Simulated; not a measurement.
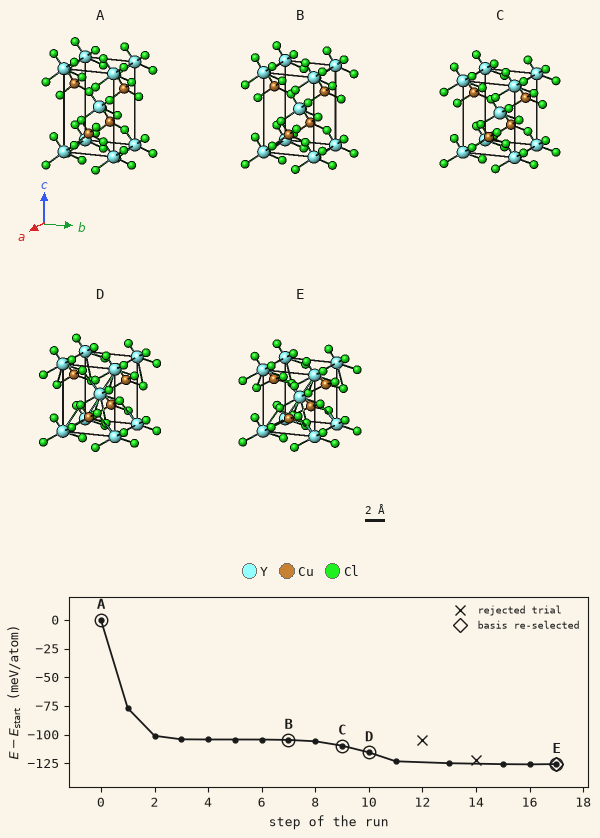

Frames of a relaxation of a crystal of YCuCl₄ (built on the InPS4-82 type type), marked on the history of the run. A ball-and-stick model of the conventional cell (2 times the calculation's cell), seen from a free direction. Lengths and directions refer to the drawn axes.

Computed with DFT, PBEsol, plane waves, PAW. Set-up: plane-wave cutoff 420 eV; k-point mesh 6 × 6 × 6; occupations fermi dirac; smearing width 0.03 eV; no spin polarisation; cell and atoms relaxed; force threshold 0.01 eV/Å; at most 120 steps.

### Describe the path.

The largest moves relative to the cell, 0.33 Å, are those of Cl atoms. Cu and Y stay in place. The drawn cell changes as follows: a = b 5.911 → 6.152 Å (+4.1 %), c 9.371 → 6.922 Å (−26.1 %); the volume changes by −20.0 %. Some distances before and after: Cl–Y 3.973 → 3.143 Å, Cl–Cu 2.110 → 2.297 Å, Cl–Y 2.579 → 2.598 Å. New bonds form: Cl–Y (3.97 → 3.14 Å). Among the angles between lasting bonds that change: Cl–Cu–Cl 116.2° → 142.8°, Y–Cl–Cu 106.7° → 92.1°, Cl–Y–Cl 123.2° → 134.8°. The space group stays I-4 (No. 82). After 14 accepted moves (17 points after the start) the energy has fallen by 126 meV per atom. The largest force component goes from 1.4 to 0.0012 eV/Å. Pressure: 2.97 GPa at the start and 0.00 GPa at the end. The line search rejected the trial steps at points 12, 14 of the run. At 1 point the geometry stayed and the basis and grid were re-selected for the new cell (energy shift of 0.2 meV per atom at most each time). Cost: 2.4 min on 2 threads of Arm Neoverse V2, on a shared host, peak memory 0.51 GiB. From step 0 to 7: Cl atoms move most (0.20 Å), volume −2.1 %, energy −105 meV per atom. From step 7 to 9: Cl atoms move most (0.03 Å), volume −5.3 %, energy −5.0 meV per atom. From step 9 to 10: Cl atoms move most (0.02 Å), volume −3.9 %, energy −5.8 meV per atom. From step 10 to 17: Cl atoms move most (0.15 Å), volume −10.2 %, energy −10.2 meV per atom.

```tsv
step	E − E(0), meV/atom	largest force component, eV/Å	pressure, GPa	volume, Å³/atom	note
0	0.00	1.3997	2.97	27.289	
1	-76.95	0.6957	3.69	26.418	
2	-101.06	0.1525	0.63	27.318	
3	-104.14	0.0154	-0.02	27.249	
4	-104.29	0.0068	-0.01	27.169	
5	-104.30	0.0037	0.00	27.156	
6	-104.34	0.0081	0.01	27.112	
7	-104.67	0.0691	0.02	26.720	
8	-105.86	0.1309	-0.02	26.113	
9	-109.68	0.1235	-0.12	25.298	
10	-115.53	0.0732	-0.21	24.313	
11	-123.30	0.0938	-0.45	22.779	
12	-104.87	0.3599	2.48	21.006	rejected
13	-124.97	0.0537	0.03	22.192	
14	-122.45	0.1222	-0.79	22.051	rejected
15	-125.79	0.0341	0.01	21.687	
16	-125.97	0.0011	0.00	21.830	
17	-125.74	0.0012	0.00	21.830	same geometry, new basis
```
